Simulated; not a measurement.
# States layer by layer in Cu(211)

The density of states of Cu(211), projected onto the atoms of each layer (r²SCAN, 24 × 10 k-points in the plane). Symbols along the top name the layers, the dashed line is the Fermi level. The brightest or darkest 1 % of values share one colour.

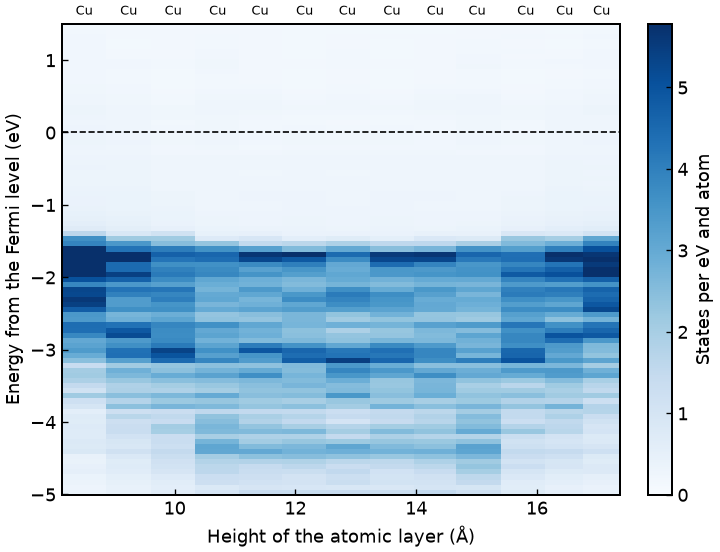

Within 1 eV of the Fermi level the lowest layer holds 0.30 states per eV and atom, the topmost 0.29 and the middle one 0.22. Near the lower face the layers keep the bulk's spacing, near the upper one they are relaxed. Only some of the empty bands were computed, so the map stops below the last of them and may lack states near its top.

The run (SCF and DOS, r2SCAN, Cu, 13 atoms, k-mesh 24×10×1, cutoff 500 eV) took 12 min on 4 threads of Arm Neoverse V1, shared host.
